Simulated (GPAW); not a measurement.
# Deformation density of CaS

CaS, cubic, space group Fm3̄m (No. 225), with a = 5.718 Å. The map shows the electron density less that of free, spherical, neutral atoms set at the same places, in a plane through a Ca atom and its nearest S neighbour. It comes from a PBE density from GPAW (a 450 eV cutoff and 6 × 6 × 6 k-points). The cell and the atoms were relaxed with PBE first. Red marks more electrons than in the free atoms, blue fewer; grey discs hide the 0.65 Å about each nucleus in or near the plane.

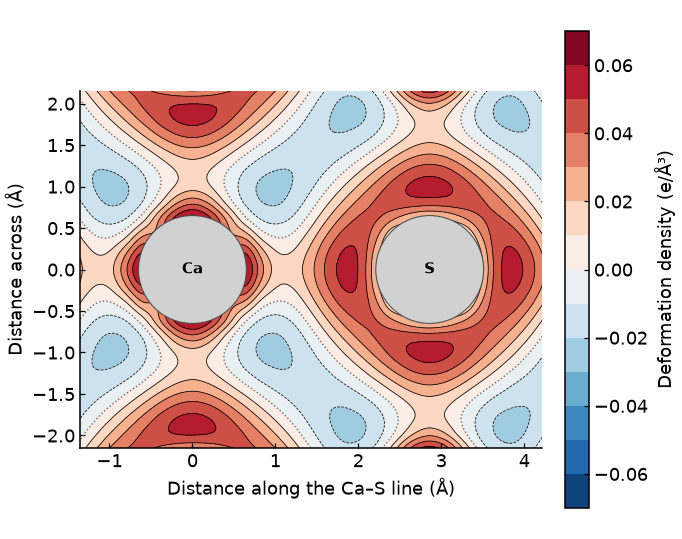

Ca and S are 2.86 Å apart. Halfway between them the deformation density is 0.028 e/Å³. Summed over the region nearest to each atom, the charges are S −0.28 e and Ca +0.28 e (positive: electrons lost).

Unless a measurement is named, the values are calculated.

Cost of the run (GPAW, SCF and density, PBE, CaS, 2 atoms, k-mesh 6×6×6, cutoff 450 eV): 4.6 s of wall time on 4 MPI ranks of Arm Neoverse V1, shared host.
